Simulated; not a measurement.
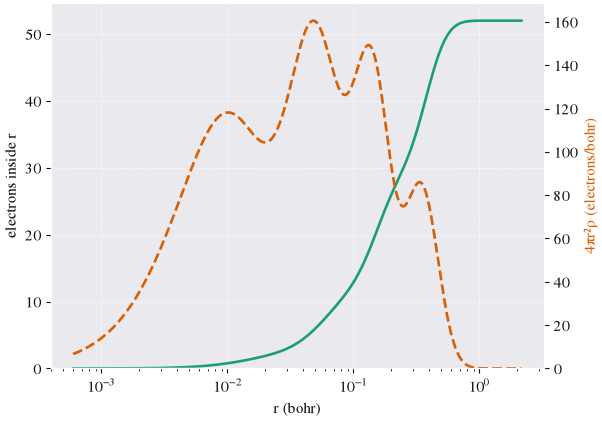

Po³²⁺ (Z = 84, 52 electrons); electrons: [Kr] 4d10 4f6. All numbers are computed, not measured: scalar-relativistic Kohn-Sham, PBE, spin-unpolarised, spherical densities, point nucleus (the in-house radial solver).

The plot shows the number of electrons inside radius r (solid) and the radial density 4πr²ρ (dashed).

**Describe it and give its main numbers.**

The count levels off at 52 electrons. Half of them lie within 0.200 bohr, 90 % within 0.473 bohr and 99 % within 0.681 bohr. The radial density has minima at 0.0199, 0.0859 and 0.249 bohr, where the count stands at 1.9, 11.0 and 29.9; these part the shells that the density resolves.

The run behind this took 0.12 s of wall time on one thread (processor not recorded).
